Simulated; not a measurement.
## BSiNH8: molecular dynamics (part 1 of 2)

System: BSiNH8.
Method: RKS r2SCANh/6-31G*.

It belongs to a series of runs on one base structure; here: dynamics from the highest image of the converged band. Figures and captions count atoms from 1; the log counts them from 0 in places.

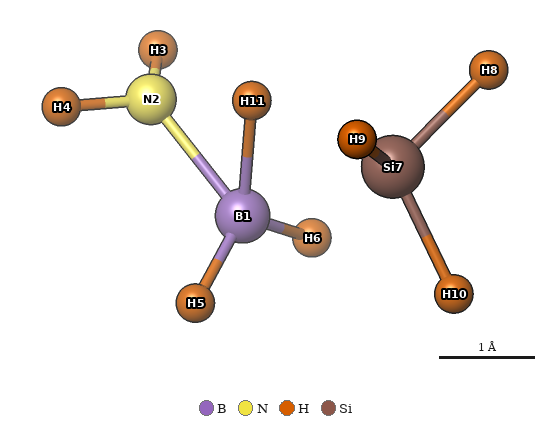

Figure 1. The structure as given in the input (ball-and-stick view, seen at a tilt; atoms are numbered from 1 in the order of the input). Bond lengths as drawn: B–H 1.20 to 1.38 Å, B–N 1.57 Å, H–N 1.01 Å and H–Si 1.49 Å.

**Input**
```yaml
crystal:
  periodic: [false, false, false]
  atoms:
    - { symbol: B, position_ang: [0.203806, 0.340792, 0.501261] }
    - { symbol: "N", position_ang: [-0.134848, -0.447739, 1.820488] }
    - { symbol: H, position_ang: [-0.92676, -1.072569, 1.810053] }
    - { symbol: H, position_ang: [0.634832, -0.773793, 2.385159] }
    - { symbol: H, position_ang: [1.37998, 0.495335, 0.311624] }
    - { symbol: H, position_ang: [-0.508204, 0.088821, -0.434222] }
    - { symbol: Si, position_ang: [-0.372254, 2.473527, 0.716861] }
    - { symbol: H, position_ang: [-1.828205, 2.784867, 0.802388] }
    - { symbol: H, position_ang: [0.324949, 3.3263, 1.72355] }
    - { symbol: H, position_ang: [0.110723, 2.862241, -0.633274] }
    - { symbol: H, position_ang: [-0.342921, 0.895221, 1.643014] }
basis:
  gaussian: { orbitals: "6-31G*" }
hamiltonian:
  xc: r2scanh
md:
  timestep: 0.5
  n_steps: 116
  ensemble: nve
  temperature: 100.0
  initial_velocities: maxwell_boltzmann
  seed: 11790
```

Launched with:
```bash
dft run input.yaml --threads 1 --pin off --max-ram 2048MiB --backend cpu --events-out ev --progress --plain --runs-dir out
```

**Output**
```
Engine: dft, aarch64-unknown-linux-gnu
Functional definition: r2SCANh
  parameter a = 0.1
  parameter k0 = 0.174
  parameter k1 = 0.065
  parameter a1 = 4.9479
  exchange = (1 - a)*r2scan_x(k0 = k0, k1 = k1, a1 = a1) + a*exact_x
  correlation = r2scan_c
769 factors; integrals over basis functions are off by at most 7.7e-4 eV
mean field evaluation 1: about -10165.2513 eV, gradient 4.5e1 eV
mean field evaluation 2: about -10160.0665 eV, gradient 6.4e1 eV
mean field evaluation 4: about -10169.4599 eV, gradient 2.0e0 eV
mean field evaluation 8: about -10169.4786 eV, gradient 9.3e-2 eV
mean field -10169.47858909 eV, -373.7214450289 hartree, gradient 6.6e-5 eV, S^2 0.000000; 0 other end points of the search recorded, 0 dependent functions left out
the calculation of the forces begins
reference -10169.47859749 eV, -373.7214453376 hartree; 17, 17 occupied and 48, 48 virtual orbitals, 769 factors
md step     0: t =     0.00 fs  T =   100.0 K  F+E_penalty+E_count = -10169.47858909 eV  E_kin = 0.116334 eV  conserved = -10169.36225509 eV  (23 SCF iters)
these checks for a lower state are left out or cut short: starts, cluster_reference, orbital_swaps, neighbouring_geometries, increment
769 factors; integrals over basis functions are off by at most 7.6e-4 eV
mean field evaluation 16: about -10169.4692 eV, gradient 4.9e-1 eV
mean field -10169.47547623 eV, -373.7213306335 hartree, gradient 6.6e-6 eV, S^2 0.000000; 0 other end points of the search recorded, 0 dependent functions left out
the calculation of the forces begins
reference -10169.47548464 eV, -373.7213309424 hartree; 17, 17 occupied and 48, 48 virtual orbitals, 769 factors
md step     1: t =     0.50 fs  T =    97.4 K  F+E_penalty+E_count = -10169.47547623 eV  E_kin = 0.113270 eV  conserved = -10169.36220594 eV  (22 SCF iters)
[... from here on the SCF iterations and repeated set-up lines of each step are left out, up to the last step ...]
md step     2: t =     1.00 fs  T =    90.1 K  F+E_penalty+E_count = -10169.46692079 eV  E_kin = 0.104849 eV  conserved = -10169.36207221 eV  (22 SCF iters)
md step     3: t =     1.50 fs  T =    80.1 K  F+E_penalty+E_count = -10169.45503236 eV  E_kin = 0.093136 eV  conserved = -10169.36189665 eV  (22 SCF iters)
md step     4: t =     2.00 fs  T =    69.5 K  F+E_penalty+E_count = -10169.44257849 eV  E_kin = 0.080847 eV  conserved = -10169.36173164 eV  (23 SCF iters)
md step     5: t =     2.50 fs  T =    60.6 K  F+E_penalty+E_count = -10169.43215741 eV  E_kin = 0.070533 eV  conserved = -10169.36162402 eV  (23 SCF iters)
md step     6: t =     3.00 fs  T =    54.9 K  F+E_penalty+E_count = -10169.42546311 eV  E_kin = 0.063862 eV  conserved = -10169.36160123 eV  (21 SCF iters)
md step     7: t =     3.50 fs  T =    52.6 K  F+E_penalty+E_count = -10169.42285908 eV  E_kin = 0.061196 eV  conserved = -10169.36166260 eV  (22 SCF iters)
md step     8: t =     4.00 fs  T =    53.0 K  F+E_penalty+E_count = -10169.42339568 eV  E_kin = 0.061617 eV  conserved = -10169.36177866 eV  (23 SCF iters)
md step     9: t =     4.50 fs  T =    54.5 K  F+E_penalty+E_count = -10169.42527498 eV  E_kin = 0.063374 eV  conserved = -10169.36190097 eV  (22 SCF iters)
md step    10: t =     5.00 fs  T =    55.5 K  F+E_penalty+E_count = -10169.42660332 eV  E_kin = 0.064622 eV  conserved = -10169.36198123 eV  (22 SCF iters)
md step    11: t =     5.50 fs  T =    55.1 K  F+E_penalty+E_count = -10169.42613351 eV  E_kin = 0.064141 eV  conserved = -10169.36199261 eV  (23 SCF iters)
md step    12: t =     6.00 fs  T =    53.1 K  F+E_penalty+E_count = -10169.42366994 eV  E_kin = 0.061727 eV  conserved = -10169.36194300 eV  (22 SCF iters)
md step    13: t =     6.50 fs  T =    49.9 K  F+E_penalty+E_count = -10169.41994608 eV  E_kin = 0.058077 eV  conserved = -10169.36186939 eV  (22 SCF iters)
md step    14: t =     7.00 fs  T =    46.6 K  F+E_penalty+E_count = -10169.41606268 eV  E_kin = 0.054248 eV  conserved = -10169.36181491 eV  (22 SCF iters)
md step    15: t =     7.50 fs  T =    43.9 K  F+E_penalty+E_count = -10169.41283662 eV  E_kin = 0.051035 eV  conserved = -10169.36180180 eV  (23 SCF iters)
md step    16: t =     8.00 fs  T =    41.8 K  F+E_penalty+E_count = -10169.41046353 eV  E_kin = 0.048644 eV  conserved = -10169.36181979 eV  (22 SCF iters)
md step    17: t =     8.50 fs  T =    40.3 K  F+E_penalty+E_count = -10169.40867048 eV  E_kin = 0.046834 eV  conserved = -10169.36183661 eV  (22 SCF iters)
md step    18: t =     9.00 fs  T =    39.0 K  F+E_penalty+E_count = -10169.40720033 eV  E_kin = 0.045378 eV  conserved = -10169.36182190 eV  (22 SCF iters)
md step    19: t =     9.50 fs  T =    38.3 K  F+E_penalty+E_count = -10169.40627518 eV  E_kin = 0.044509 eV  conserved = -10169.36176602 eV  (22 SCF iters)
md step    20: t =    10.00 fs  T =    38.7 K  F+E_penalty+E_count = -10169.40675233 eV  E_kin = 0.045069 eV  conserved = -10169.36168335 eV  (25 SCF iters)
md step    21: t =    10.50 fs  T =    41.5 K  F+E_penalty+E_count = -10169.40990941 eV  E_kin = 0.048307 eV  conserved = -10169.36160290 eV  (23 SCF iters)
md step    22: t =    11.00 fs  T =    47.7 K  F+E_penalty+E_count = -10169.41699622 eV  E_kin = 0.055442 eV  conserved = -10169.36155457 eV  (22 SCF iters)
md step    23: t =    11.50 fs  T =    57.8 K  F+E_penalty+E_count = -10169.42877173 eV  E_kin = 0.067216 eV  conserved = -10169.36155603 eV  (22 SCF iters)
md step    24: t =    12.00 fs  T =    71.9 K  F+E_penalty+E_count = -10169.44522417 eV  E_kin = 0.083618 eV  conserved = -10169.36160639 eV  (28 SCF iters)
md step    25: t =    12.50 fs  T =    89.3 K  F+E_penalty+E_count = -10169.46558584 eV  E_kin = 0.103901 eV  conserved = -10169.36168503 eV  (28 SCF iters)
md step    26: t =    13.00 fs  T =   109.1 K  F+E_penalty+E_count = -10169.48866300 eV  E_kin = 0.126907 eV  conserved = -10169.36175602 eV  (27 SCF iters)
md step    27: t =    13.50 fs  T =   130.3 K  F+E_penalty+E_count = -10169.51340573 eV  E_kin = 0.151627 eV  conserved = -10169.36177907 eV  (27 SCF iters)
md step    28: t =    14.00 fs  T =   152.9 K  F+E_penalty+E_count = -10169.53954430 eV  E_kin = 0.177819 eV  conserved = -10169.36172532 eV  (27 SCF iters)
md step    29: t =    14.50 fs  T =   177.5 K  F+E_penalty+E_count = -10169.56804163 eV  E_kin = 0.206446 eV  conserved = -10169.36159532 eV  (27 SCF iters)
md step    30: t =    15.00 fs  T =   206.0 K  F+E_penalty+E_count = -10169.60109195 eV  E_kin = 0.239662 eV  conserved = -10169.36143031 eV  (27 SCF iters)
md step    31: t =    15.50 fs  T =   240.8 K  F+E_penalty+E_count = -10169.64149695 eV  E_kin = 0.280186 eV  conserved = -10169.36131072 eV  (26 SCF iters)
md step    32: t =    16.00 fs  T =   283.8 K  F+E_penalty+E_count = -10169.69147657 eV  E_kin = 0.330145 eV  conserved = -10169.36133181 eV  (26 SCF iters)
md step    33: t =    16.50 fs  T =   335.0 K  F+E_penalty+E_count = -10169.75128642 eV  E_kin = 0.389722 eV  conserved = -10169.36156412 eV  (25 SCF iters)
md step    34: t =    17.00 fs  T =   392.2 K  F+E_penalty+E_count = -10169.81825027 eV  E_kin = 0.456246 eV  conserved = -10169.36200472 eV  (26 SCF iters)
md step    35: t =    17.50 fs  T =   450.8 K  F+E_penalty+E_count = -10169.88692781 eV  E_kin = 0.524400 eV  conserved = -10169.36252758 eV  (26 SCF iters)
md step    36: t =    18.00 fs  T =   505.6 K  F+E_penalty+E_count = -10169.95109657 eV  E_kin = 0.588238 eV  conserved = -10169.36285894 eV  (26 SCF iters)
md step    37: t =    18.50 fs  T =   554.5 K  F+E_penalty+E_count = -10170.00769567 eV  E_kin = 0.645016 eV  conserved = -10169.36267972 eV  (26 SCF iters)
md step    38: t =    19.00 fs  T =   600.9 K  F+E_penalty+E_count = -10170.06102995 eV  E_kin = 0.699093 eV  conserved = -10169.36193717 eV  (26 SCF iters)
md step    39: t =    19.50 fs  T =   654.7 K  F+E_penalty+E_count = -10170.12279452 eV  E_kin = 0.761621 eV  conserved = -10169.36117374 eV  (26 SCF iters)
md step    40: t =    20.00 fs  T =   724.4 K  F+E_penalty+E_count = -10170.20399152 eV  E_kin = 0.842729 eV  conserved = -10169.36126232 eV  (24 SCF iters)
md step    41: t =    20.50 fs  T =   808.6 K  F+E_penalty+E_count = -10170.30311336 eV  E_kin = 0.940640 eV  conserved = -10169.36247362 eV  (25 SCF iters)
md step    42: t =    21.00 fs  T =   893.1 K  F+E_penalty+E_count = -10170.40300276 eV  E_kin = 1.038943 eV  conserved = -10169.36406004 eV  (25 SCF iters)
md step    43: t =    21.50 fs  T =   959.6 K  F+E_penalty+E_count = -10170.48138533 eV  E_kin = 1.116347 eV  conserved = -10169.36503830 eV  (25 SCF iters)
md step    44: t =    22.00 fs  T =   996.8 K  F+E_penalty+E_count = -10170.52466577 eV  E_kin = 1.159608 eV  conserved = -10169.36505778 eV  (25 SCF iters)
md step    45: t =    22.50 fs  T =  1004.7 K  F+E_penalty+E_count = -10170.53324774 eV  E_kin = 1.168856 eV  conserved = -10169.36439140 eV  (25 SCF iters)
md step    46: t =    23.00 fs  T =   992.3 K  F+E_penalty+E_count = -10170.51785317 eV  E_kin = 1.154362 eV  conserved = -10169.36349105 eV  (26 SCF iters)
md step    47: t =    23.50 fs  T =   971.6 K  F+E_penalty+E_count = -10170.49294858 eV  E_kin = 1.130271 eV  conserved = -10169.36267742 eV  (26 SCF iters)
md step    48: t =    24.00 fs  T =   953.9 K  F+E_penalty+E_count = -10170.47179751 eV  E_kin = 1.109705 eV  conserved = -10169.36209248 eV  (28 SCF iters)
md step    49: t =    24.50 fs  T =   947.5 K  F+E_penalty+E_count = -10170.46407636 eV  E_kin = 1.102306 eV  conserved = -10169.36177041 eV  (27 SCF iters)
md step    50: t =    25.00 fs  T =   957.2 K  F+E_penalty+E_count = -10170.47519456 eV  E_kin = 1.113493 eV  conserved = -10169.36170198 eV  (27 SCF iters)
md step    51: t =    25.50 fs  T =   983.8 K  F+E_penalty+E_count = -10170.50633506 eV  E_kin = 1.144459 eV  conserved = -10169.36187654 eV  (27 SCF iters)
md step    52: t =    26.00 fs  T =  1024.9 K  F+E_penalty+E_count = -10170.55463371 eV  E_kin = 1.192348 eV  conserved = -10169.36228611 eV  (27 SCF iters)
md step    53: t =    26.50 fs  T =  1074.9 K  F+E_penalty+E_count = -10170.61336901 eV  E_kin = 1.250452 eV  conserved = -10169.36291707 eV  (27 SCF iters)
md step    54: t =    27.00 fs  T =  1124.9 K  F+E_penalty+E_count = -10170.67230978 eV  E_kin = 1.308588 eV  conserved = -10169.36372185 eV  (27 SCF iters)
md step    55: t =    27.50 fs  T =  1164.0 K  F+E_penalty+E_count = -10170.71865214 eV  E_kin = 1.354084 eV  conserved = -10169.36456795 eV  (26 SCF iters)
md step    56: t =    28.00 fs  T =  1181.2 K  F+E_penalty+E_count = -10170.73928719 eV  E_kin = 1.374103 eV  conserved = -10169.36518400 eV  (25 SCF iters)
md step    57: t =    28.50 fs  T =  1169.0 K  F+E_penalty+E_count = -10170.72512069 eV  E_kin = 1.359947 eV  conserved = -10169.36517338 eV  (25 SCF iters)
md step    58: t =    29.00 fs  T =  1128.4 K  F+E_penalty+E_count = -10170.67697450 eV  E_kin = 1.312738 eV  conserved = -10169.36423662 eV  (25 SCF iters)
md step    59: t =    29.50 fs  T =  1071.9 K  F+E_penalty+E_count = -10170.60958752 eV  E_kin = 1.246988 eV  conserved = -10169.36259918 eV  (24 SCF iters)
md step    60: t =    30.00 fs  T =  1019.9 K  F+E_penalty+E_count = -10170.54767368 eV  E_kin = 1.186473 eV  conserved = -10169.36120095 eV  (23 SCF iters)
md step    61: t =    30.50 fs  T =   989.4 K  F+E_penalty+E_count = -10170.51203632 eV  E_kin = 1.150997 eV  conserved = -10169.36103961 eV  (24 SCF iters)
md step    62: t =    31.00 fs  T =   982.6 K  F+E_penalty+E_count = -10170.50529880 eV  E_kin = 1.143148 eV  conserved = -10169.36215041 eV  (24 SCF iters)
md step    63: t =    31.50 fs  T =   986.5 K  F+E_penalty+E_count = -10170.51120375 eV  E_kin = 1.147623 eV  conserved = -10169.36358096 eV  (24 SCF iters)
md step    64: t =    32.00 fs  T =   983.0 K  F+E_penalty+E_count = -10170.50800220 eV  E_kin = 1.143614 eV  conserved = -10169.36438831 eV  (24 SCF iters)
md step    65: t =    32.50 fs  T =   961.2 K  F+E_penalty+E_count = -10170.48247034 eV  E_kin = 1.118161 eV  conserved = -10169.36430976 eV  (24 SCF iters)
md step    66: t =    33.00 fs  T =   920.6 K  F+E_penalty+E_count = -10170.43459538 eV  E_kin = 1.070982 eV  conserved = -10169.36361358 eV  (24 SCF iters)
md step    67: t =    33.50 fs  T =   869.5 K  F+E_penalty+E_count = -10170.37418076 eV  E_kin = 1.011486 eV  conserved = -10169.36269440 eV  (24 SCF iters)
md step    68: t =    34.00 fs  T =   819.3 K  F+E_penalty+E_count = -10170.31498617 eV  E_kin = 0.953129 eV  conserved = -10169.36185704 eV  (24 SCF iters)
md step    69: t =    34.50 fs  T =   781.0 K  F+E_penalty+E_count = -10170.26985815 eV  E_kin = 0.908567 eV  conserved = -10169.36129155 eV  (24 SCF iters)
md step    70: t =    35.00 fs  T =   762.0 K  F+E_penalty+E_count = -10170.24753364 eV  E_kin = 0.886423 eV  conserved = -10169.36111032 eV  (24 SCF iters)
md step    71: t =    35.50 fs  T =   764.5 K  F+E_penalty+E_count = -10170.25073342 eV  E_kin = 0.889364 eV  conserved = -10169.36136903 eV  (24 SCF iters)
md step    72: t =    36.00 fs  T =   785.0 K  F+E_penalty+E_count = -10170.27526765 eV  E_kin = 0.913206 eV  conserved = -10169.36206177 eV  (24 SCF iters)
md step    73: t =    36.50 fs  T =   814.2 K  F+E_penalty+E_count = -10170.31024623 eV  E_kin = 0.947153 eV  conserved = -10169.36309325 eV  (24 SCF iters)
md step    74: t =    37.00 fs  T =   838.6 K  F+E_penalty+E_count = -10170.33982658 eV  E_kin = 0.975598 eV  conserved = -10169.36422898 eV  (24 SCF iters)
md step    75: t =    37.50 fs  T =   844.2 K  F+E_penalty+E_count = -10170.34718005 eV  E_kin = 0.982126 eV  conserved = -10169.36505409 eV  (24 SCF iters)
md step    76: t =    38.00 fs  T =   821.8 K  F+E_penalty+E_count = -10170.32107777 eV  E_kin = 0.956034 eV  conserved = -10169.36504406 eV  (24 SCF iters)
md step    77: t =    38.50 fs  T =   773.3 K  F+E_penalty+E_count = -10170.26357651 eV  E_kin = 0.899654 eV  conserved = -10169.36392204 eV  (24 SCF iters)
md step    78: t =    39.00 fs  T =   714.3 K  F+E_penalty+E_count = -10170.19322400 eV  E_kin = 0.831022 eV  conserved = -10169.36220160 eV  (23 SCF iters)
md step    79: t =    39.50 fs  T =   666.5 K  F+E_penalty+E_count = -10170.13647693 eV  E_kin = 0.775320 eV  conserved = -10169.36115655 eV  (24 SCF iters)
md step    80: t =    40.00 fs  T =   642.3 K  F+E_penalty+E_count = -10170.10890656 eV  E_kin = 0.747227 eV  conserved = -10169.36167920 eV  (24 SCF iters)
md step    81: t =    40.50 fs  T =   635.5 K  F+E_penalty+E_count = -10170.10253441 eV  E_kin = 0.739284 eV  conserved = -10169.36325090 eV  (24 SCF iters)
md step    82: t =    41.00 fs  T =   626.3 K  F+E_penalty+E_count = -10170.09317332 eV  E_kin = 0.728611 eV  conserved = -10169.36456185 eV  (24 SCF iters)
md step    83: t =    41.50 fs  T =   597.1 K  F+E_penalty+E_count = -10170.05946569 eV  E_kin = 0.694634 eV  conserved = -10169.36483190 eV  (24 SCF iters)
md step    84: t =    42.00 fs  T =   542.4 K  F+E_penalty+E_count = -10169.99519774 eV  E_kin = 0.631030 eV  conserved = -10169.36416783 eV  (23 SCF iters)
md step    85: t =    42.50 fs  T =   469.1 K  F+E_penalty+E_count = -10169.90877582 eV  E_kin = 0.545700 eV  conserved = -10169.36307560 eV  (24 SCF iters)
md step    86: t =    43.00 fs  T =   390.3 K  F+E_penalty+E_count = -10169.81605300 eV  E_kin = 0.454047 eV  conserved = -10169.36200552 eV  (24 SCF iters)
md step    87: t =    43.50 fs  T =   319.8 K  F+E_penalty+E_count = -10169.73330252 eV  E_kin = 0.372086 eV  conserved = -10169.36121672 eV  (24 SCF iters)
md step    88: t =    44.00 fs  T =   268.2 K  F+E_penalty+E_count = -10169.67283993 eV  E_kin = 0.312025 eV  conserved = -10169.36081513 eV  (24 SCF iters)
md step    89: t =    44.50 fs  T =   240.9 K  F+E_penalty+E_count = -10169.64103509 eV  E_kin = 0.280217 eV  conserved = -10169.36081800 eV  (24 SCF iters)
md step    90: t =    45.00 fs  T =   237.8 K  F+E_penalty+E_count = -10169.63785381 eV  E_kin = 0.276661 eV  conserved = -10169.36119319 eV  (24 SCF iters)
md step    91: t =    45.50 fs  T =   254.0 K  F+E_penalty+E_count = -10169.65736059 eV  E_kin = 0.295495 eV  conserved = -10169.36186570 eV  (24 SCF iters)
md step    92: t =    46.00 fs  T =   280.6 K  F+E_penalty+E_count = -10169.68907465 eV  E_kin = 0.326385 eV  conserved = -10169.36268988 eV  (24 SCF iters)
md step    93: t =    46.50 fs  T =   307.0 K  F+E_penalty+E_count = -10169.72055503 eV  E_kin = 0.357158 eV  conserved = -10169.36339692 eV  (24 SCF iters)
md step    94: t =    47.00 fs  T =   325.1 K  F+E_penalty+E_count = -10169.74184606 eV  E_kin = 0.378257 eV  conserved = -10169.36358868 eV  (24 SCF iters)
md step    95: t =    47.50 fs  T =   334.0 K  F+E_penalty+E_count = -10169.75151505 eV  E_kin = 0.388582 eV  conserved = -10169.36293287 eV  (24 SCF iters)
md step    96: t =    48.00 fs  T =   343.4 K  F+E_penalty+E_count = -10169.76105680 eV  E_kin = 0.399457 eV  conserved = -10169.36159935 eV  (24 SCF iters)
md step    97: t =    48.50 fs  T =   370.4 K  F+E_penalty+E_count = -10169.79145113 eV  E_kin = 0.430942 eV  conserved = -10169.36050869 eV  (24 SCF iters)
md step    98: t =    49.00 fs  T =   428.5 K  F+E_penalty+E_count = -10169.85921780 eV  E_kin = 0.498516 eV  conserved = -10169.36070165 eV  (24 SCF iters)
md step    99: t =    49.50 fs  T =   515.1 K  F+E_penalty+E_count = -10169.96151691 eV  E_kin = 0.599290 eV  conserved = -10169.36222654 eV  (24 SCF iters)
md step   100: t =    50.00 fs  T =   611.6 K  F+E_penalty+E_count = -10170.07551216 eV  E_kin = 0.711455 eV  conserved = -10169.36405762 eV  (24 SCF iters)
md step   101: t =    50.50 fs  T =   694.5 K  F+E_penalty+E_count = -10170.17306879 eV  E_kin = 0.807897 eV  conserved = -10169.36517182 eV  (24 SCF iters)
md step   102: t =    51.00 fs  T =   748.5 K  F+E_penalty+E_count = -10170.23608647 eV  E_kin = 0.870790 eV  conserved = -10169.36529616 eV  (24 SCF iters)
md step   103: t =    51.50 fs  T =   770.8 K  F+E_penalty+E_count = -10170.26143041 eV  E_kin = 0.896698 eV  conserved = -10169.36473207 eV  (24 SCF iters)
md step   104: t =    52.00 fs  T =   767.8 K  F+E_penalty+E_count = -10170.25707221 eV  E_kin = 0.893177 eV  conserved = -10169.36389507 eV  (24 SCF iters)
md step   105: t =    52.50 fs  T =   750.3 K  F+E_penalty+E_count = -10170.23588695 eV  E_kin = 0.872810 eV  conserved = -10169.36307678 eV  (24 SCF iters)
md step   106: t =    53.00 fs  T =   729.4 K  F+E_penalty+E_count = -10170.21093863 eV  E_kin = 0.848511 eV  conserved = -10169.36242779 eV  (24 SCF iters)
md step   107: t =    53.50 fs  T =   714.2 K  F+E_penalty+E_count = -10170.19282480 eV  E_kin = 0.830806 eV  conserved = -10169.36201903 eV  (24 SCF iters)
md step   108: t =    54.00 fs  T =   710.4 K  F+E_penalty+E_count = -10170.18833776 eV  E_kin = 0.826448 eV  conserved = -10169.36188968 eV  (24 SCF iters)
md step   109: t =    54.50 fs  T =   720.1 K  F+E_penalty+E_count = -10170.19975776 eV  E_kin = 0.837696 eV  conserved = -10169.36206223 eV  (23 SCF iters)
md step   110: t =    55.00 fs  T =   741.0 K  F+E_penalty+E_count = -10170.22456396 eV  E_kin = 0.862045 eV  conserved = -10169.36251889 eV  (24 SCF iters)
md step   111: t =    55.50 fs  T =   767.4 K  F+E_penalty+E_count = -10170.25591740 eV  E_kin = 0.892774 eV  conserved = -10169.36314387 eV  (24 SCF iters)
md step   112: t =    56.00 fs  T =   791.8 K  F+E_penalty+E_count = -10170.28473755 eV  E_kin = 0.921074 eV  conserved = -10169.36366307 eV  (24 SCF iters)
md step   113: t =    56.50 fs  T =   808.4 K  F+E_penalty+E_count = -10170.30409756 eV  E_kin = 0.940421 eV  conserved = -10169.36367634 eV  (24 SCF iters)
md step   114: t =    57.00 fs  T =   818.5 K  F+E_penalty+E_count = -10170.31512937 eV  E_kin = 0.952212 eV  conserved = -10169.36291752 eV  (24 SCF iters)
```

Run time: the r2SCANh/6-31G* dynamics run behind this (11 atoms in its input) took 6.1 min on one thread of Arm Neoverse V2, with a peak memory of 0.14 GiB. The host was shared, and the program was a development build.
